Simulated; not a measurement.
## Single-point calculation of IrO

IrO (R-3m, 8 atoms in the cell), computed with DFT PBE, scalar-relativistic, plane waves, PAW, no spin polarisation.

The structure was made by a generator, so it may or may not be a known phase.

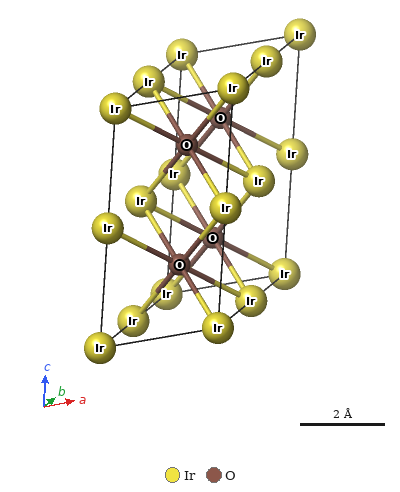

**Figure 1.** The structure as given in the input (ball-and-stick view of the cell of the calculation, seen slightly off an axis). An atom can appear more than once, as a periodic image. Near neighbours in the periodic cell (some may lie outside the picture): Ir has 6 O at 2.30 Å; O has 6 Ir at 2.30 Å.

Summary

```json
{"quantity": "outcome", "value": "converged"}
{"quantity": "space group (tolerance 0.01 Å)", "value": "R-3m (166)"}
{"quantity": "electrons treated", "value": "92"}
{"quantity": "free energy", "value": "−49994.7404 eV"}
{"quantity": "Fermi energy", "value": "18.828 eV"}
{"quantity": "gap on the k-point mesh", "value": "none (metallic)"}
{"quantity": "pressure", "value": "0.36 GPa"}
{"quantity": "largest force (length of the vector)", "value": "under 0.001 eV/Å"}
{"quantity": "hardware", "value": "1 thread of Intel Xeon (Granite Rapids), 16 GiB of memory available, shared host"}
{"quantity": "wall time", "value": "4 s"}
{"quantity": "peak memory", "value": "0.47 GiB"}
```

Notes

Spin–orbit coupling is left out, which matters for Ir.

Input file
```yaml
crystal:
  lattice:
    - [1.7888730339, -1.0328063276, -2.0145221148]
    - [-3.5777460677, -2.0656126553, -4.0290442295]
    - [0.0, 4.1312253106, -4.0290442295]
  atoms:
    - { symbol: Ir, position: [0.0, 0.5, 0.5] }
    - { symbol: Ir, position: [0.0, 0.5, 1.0] }
    - { symbol: Ir, position: [1.0, 1.0, 0.5] }
    - { symbol: Ir, position: [0.0, 0.0, 0.0] }
    - { symbol: O, position: [0.5, 0.75, 0.75] }
    - { symbol: O, position: [0.5, 0.75, 0.25] }
    - { symbol: O, position: [0.5, 0.25, 0.75] }
    - { symbol: O, position: [0.5, 0.25, 0.25] }
basis:
  ecutwfc: 420
kpoints:
  mp_grid: { grid: [8, 4, 4] }
hamiltonian:
  xc: pbe
scf:
  occupations: { method: gaussian, width: 0.2 }
  lower_state_search: "off"
output:
  forces: true
  stress: true
  eigenvalues: true
```

Run as:
```bash
dft run input.yaml --threads 1 --pin off --max-ram 2560MiB --backend cpu --events-out ev --progress --plain --runs-dir out
```

Output
```
Engine: dft, x86_64-unknown-linux-gnu
Pseudopotentials: kind: paw
Pseudopotential: Ir, paw, valence charge 17, recommended cutoff 420 eV (normal), Ir.paw
Pseudopotential: O, paw, valence charge 6, recommended cutoff 420 eV (normal), O.paw
Functional definition: PBE
  parameter kappa = 0.804
  parameter beta = 0.06672455060314922
  exchange = pbe_x(kappa = kappa, mu = beta*pi^2/3)
  correlation = pbe_c(beta = beta)
Crystal: 8 atoms, lattice volume = 89.327 Å³
Basis set: ecut = 420 eV, 1747 PW (Γ), exchange–correlation on 40×80×80 points (8 copies of the dense FFT grid, shifted against one another)
Bands: 56, of which v1, the nominal top of the filled ones, is band 46 counted from 1 (45 counted from 0)
Symmetry: 16 space group operations
Space group: R-3m (ITA 166), of the structure as read, at distance tolerance 4.5e-5 Å
k-points: 44 of 128
Non-local potential: Ir, projectors of the file, l = 0: 3, l = 1: 2, l = 2: 2, l = 3: 1
Non-local potential: O, projectors of the file, l = 0: 2, l = 1: 2, l = 2: 1
PAW form: soft (Blöchl's): semilocal exchange-correlation on the pseudo side does not see the compensation charge
PAW one-centre angular grid: Ir, 590 points (default); XC on 64 Gauss nodes
PAW one-centre angular grid: O, 110 points (default); XC on 64 Gauss nodes
Initial density: superposition of atomic densities (neutral atoms: chi_scale 0, normalization atom), corrected by the library's trained network
Initial wavefunctions: pseudopotential atomic-orbital guess
Functional: x = pbe(κ = 0.804, μ = 0.2195149727645171), c = pbe(β = 0.06672455060314922)
SCF iter   1: F=—  HF=-49994.747490 eV  |F-HF|=—  |Δ(HF+E_count)|=         —  Δρ=1.43e-2  dr2=6.77e-2  ethr=1.77e-3  ⟨swp⟩=5.1  Hψ=7824  notcnv=0
preconditioner: auto → Kerker (q_TF=auto, 2.742 Å⁻¹)  [metal: Δε(μ)=0.018 eV  Ē_g=8.355 eV  σ=0.200 eV  W_gap=0.05  n_scr=32 (ndim 8)  ℏωp=30.4 eV  f_vac=0.000  D(μ)=8.63/eV (n_scr^D=96)]
SCF iter   2: F=—  HF=-49994.742678 eV  |F-HF|=—  |Δ(HF+E_count)|=   4.81e-3  Δρ=7.55e-3  dr2=1.94e-2  ethr=7.36e-5  ⟨swp⟩=1.1  Hψ=2863  notcnv=0
SCF iter   3: F=—  HF=-49994.740547 eV  |F-HF|=—  |Δ(HF+E_count)|=   2.13e-3  Δρ=6.13e-4  dr2=1.94e-4  ethr=2.10e-5  ⟨swp⟩=2.4  Hψ=3348  notcnv=0
SCF iter   4: F=—  HF=-49994.740555 eV  |F-HF|=—  |Δ(HF+E_count)|=   7.49e-6  Δρ=1.29e-4  dr2=1.17e-5  ethr=2.10e-7  ⟨swp⟩=2.6  Hψ=3633  notcnv=0
SCF iter   5: F=—  HF=-49994.740362 eV  |F-HF|=—  |Δ(HF+E_count)|=   1.93e-4  Δρ=3.63e-5  dr2=6.58e-7  ethr=1.27e-8  ⟨swp⟩=2.3  Hψ=3421  notcnv=0
SCF iter   6: F=-49994.740362 eV  HF=-49994.740362 eV  |F-HF|=1.94e-8  |Δ(HF+E_count)|=   1.80e-7  Δρ=7.47e-6  dr2=2.29e-8  ethr=1.09e-10  ⟨swp⟩=7.1  Hψ=9069  notcnv=0
SCF 1 converged in 6 iterations: F = -49994.740362 eV  dr2 = 2.29e-8
  greatest PAW one-centre occupation: 1.000 electrons in one spin orbital (limit 2), on the Ir atom at site 3 (counted from 0), in its partial waves of l = 0
```

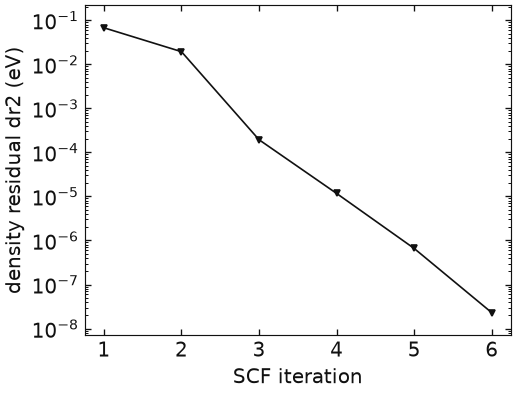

**Figure 2.** Convergence of the self-consistent field: density residual dr2 against the SCF iteration. The residual falls at every step.

```
SCF converged after 6 iterations
Free energy (F): -49994.740362 eV
Harris-Foulkes:  -49994.740362 eV  (|F-HF|=1.94e-8)
Internal energy: -49994.565216 eV  (E = F + TS)
E sigma→0 (E₀):  -49994.652789 eV
Entropy (-TS):   -0.175146 eV (-21.893 meV/atom)
Fermi energy:    18.827900 eV
--- Per-component energies (eV) ---
  E_band       = -540.783180
  E_kinetic    = 3187.202806
  E_local      = -5872.118483  (includes V_loc(G=0)·N_el)
  E_nonlocal   = 489.489772
  E_hartree    = 2143.863069
  E_xc         = -1358.322522
  E_vxc        = -1565.392747  (∫ρ·V_xc dr)
  E_paw        = -37523.308416  (= ΣΔE_a)
  E_vpaw       = -1067.697454  (= ΣTr[D̂ρ^β])
  E_aug_tail   = 0.009520  (compensation charges beyond the density's cutoff)
  E_ewald      = -11061.380963
  E_smearing   = -0.175146  (= −TS)
  E_closure    = 0.000000  (closes the sum)
  Σ components = -49994.740362   (vs F -49994.740362, Δ=0.00e0)
--- Forces (eV/Å), atoms counted from 1 ---
  atom   1  Ir     0.00000000    -0.00000000    -0.00000000
  atom   2  Ir     0.00000000    -0.00000000     0.00000000
  atom   3  Ir     0.00000000     0.00000000    -0.00000000
  atom   4  Ir     0.00000000     0.00000000    -0.00000000
  atom   5  O      0.00000000     0.00000000    -0.00000000
  atom   6  O      0.00000000    -0.00000000     0.00000000
  atom   7  O      0.00000000     0.00000000    -0.00000000
  atom   8  O      0.00000000     0.00000000     0.00000000
  max |Σ_I F_I| component: 1.29e-26 eV/Å
--- Stress (GPa, compression-positive) ---
        0.110279      -0.000001      -0.000002
       -0.000001       0.110277       0.000001
       -0.000002       0.000001       0.870630
  P = ⅓ Tr σ = 0.3637 GPa (3.637 kbar)
--- Band table (eV; the first three rows and the last of 44) ---
  k-point 0: bands = ["-73.3335", "-73.3236", "-73.3236", "-73.3144", "-30.4015", "-30.4015", "-30.3748", "-30.3436", "-30.2252", "-30.2252", "-30.2090", "-30.2090", "-30.0763", "-30.0107", "-30.0107", "-29.9579", "-1.8284", "-0.8308", "-0.7321", "-0.7321", "9.5331", "9.5331", "11.8517", "11.8517", "12.2248", "12.9828", "13.8903", "13.8903", "14.0862", "14.3787", "14.3787", "14.4725", "14.4725", "15.0146", "15.4844", "15.7203", "15.7203", "16.1694", "16.9199", "16.9199", "17.0277", "17.3761", "17.7825", "17.7825", "17.9399", "19.2666", "19.7125", "19.7227", "19.7227", "20.2397", "20.2397", "21.0118", "21.0118", "23.4099", "23.4099", "24.6712"]
  k-point 1: bands = ["-73.3321", "-73.3251", "-73.3223", "-73.3157", "-30.3960", "-30.3731", "-30.3722", "-30.3242", "-30.2462", "-30.2233", "-30.2228", "-30.2114", "-30.0723", "-30.0277", "-30.0069", "-29.9709", "-1.6841", "-0.9125", "-0.8164", "-0.7467", "9.8702", "10.0098", "11.8619", "11.9977", "12.0821", "12.5389", "12.9919", "13.6360", "13.8815", "14.0209", "14.4136", "14.7738", "14.8550", "14.8592", "15.3643", "15.5707", "15.7342", "16.8396", "16.9686", "17.0106", "17.2781", "17.9592", "18.1358", "18.2806", "18.3956", "18.7471", "19.4645", "19.5401", "19.5508", "19.7997", "19.9250", "20.3737", "20.6057", "22.1718", "24.2522", "24.2797"]
  k-point 2: bands = ["-73.3286", "-73.3286", "-73.3190", "-73.3190", "-30.3833", "-30.3833", "-30.3051", "-30.3051", "-30.2688", "-30.2688", "-30.2171", "-30.2171", "-30.0566", "-30.0566", "-29.9934", "-29.9934", "-1.3159", "-1.3159", "-0.7816", "-0.7816", "10.7725", "10.7725", "11.2830", "11.2830", "12.2890", "12.2890", "12.7304", "12.7304", "14.0234", "14.0234", "14.3953", "14.3953", "15.2240", "15.2240", "15.3378", "15.3378", "16.4972", "16.4972", "17.1434", "17.1434", "17.5296", "17.5296", "18.7353", "18.7353", "19.0593", "19.0593", "19.1452", "19.1452", "19.5525", "19.5525", "19.5828", "19.5828", "20.7046", "20.7046", "24.3557", "24.3557"]
  k-point 43: bands = ["-73.3147", "-73.3147", "-73.3144", "-73.3144", "-30.3682", "-30.3682", "-30.3658", "-30.3658", "-30.2963", "-30.2963", "-30.2770", "-30.2770", "-30.1366", "-30.1366", "-30.1347", "-30.1347", "-0.6780", "-0.6780", "-0.5944", "-0.5944", "10.7663", "10.7663", "11.4166", "11.4166", "11.5239", "11.5239", "12.3300", "12.3300", "12.9134", "12.9134", "13.2218", "13.2218", "16.7469", "16.7469", "16.7518", "16.7518", "16.8966", "16.8966", "17.6843", "17.6843", "17.7070", "17.7070", "17.8394", "17.8394", "17.9256", "17.9256", "19.6569", "19.6569", "20.1762", "20.1762", "21.2038", "21.2038", "24.4591", "24.4591", "24.5078", "24.5078"]
```
